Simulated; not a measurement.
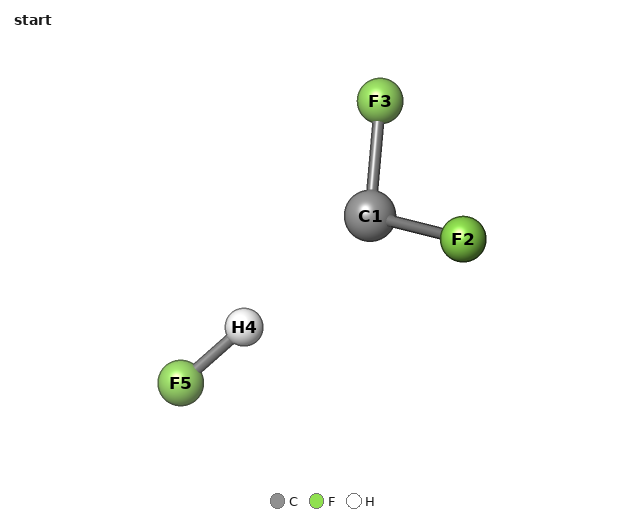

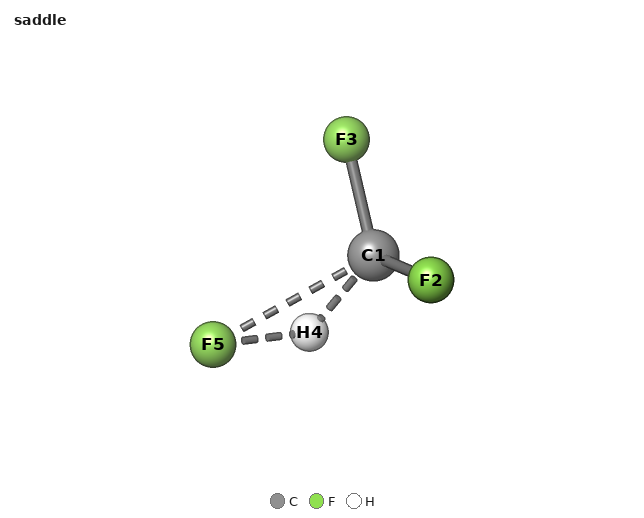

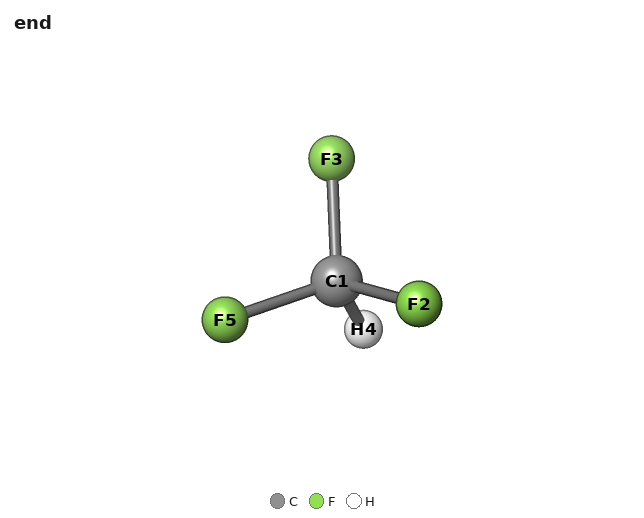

A saddle point and the two end points reached downhill from it. Broken sticks mark bonds that form or break. Charge 0, singlet. Geometries: PBE0-D4/def2-TZVP; all other levels are single points on them, and energies count from the start as drawn. Program: an electronic-structure code. In CBS estimates cores are frozen, and CCSD(T) − MP2 is taken in the smaller basis.

**Which bonds form and which break from start to end?**

Formed: C1–H4, C1–F5; broken: H4–F5. At the saddle point C1···H4 is 1.21 Å, C1···F5 is 1.97 Å, H4···F5 is 1.23 Å.

Give the electronic barrier and the reaction energy from start to end in eV (no zero-point energy) with CCSD(T)/CBS (MP2 limit from def2-TZVPP and def2-QZVPP plus CCSD(T) − MP2); r2SCAN0-D4/def2-TZVPP; B97M-V/def2-TZVPP; SPW92 (LDA)/def2-TZVPP; BLYP-D4/def2-TZVPP; direct RPA on PBE orbitals (frozen core)/def2-TZVPP; B2PLYP (frozen core)/def2-TZVPP.

```csv
level,barrier,reaction energy
CCSD(T)/CBS (MP2 limit from def2-TZVPP and def2-QZVPP plus CCSD(T) − MP2),1.068,−2.279
r2SCAN0-D4/def2-TZVPP,0.842,−2.571
B97M-V/def2-TZVPP,0.794,−2.389
SPW92 (LDA)/def2-TZVPP,0.291,−2.671
BLYP-D4/def2-TZVPP,0.628,−2.130
direct RPA on PBE orbitals (frozen core)/def2-TZVPP,1.034,−2.188
B2PLYP (frozen core)/def2-TZVPP,0.910,−2.321
```

Run times: 18 of the runs behind this (inputs of 5 atoms) took 0.5 to 3.4 s of wall time each (median 2.2 s), on 2 threads (processor not recorded). Among them: BLYP-D4/def2-TZVPP (3 runs), 0.75 to 1.3 s each; r2SCAN0-D4/def2-TZVPP (3 runs), 2.4 to 3.3 s each; B97M-V/def2-TZVPP (3 runs), 2.2 to 3.4 s each. Each time covers all that its run computed. The program was a development build.
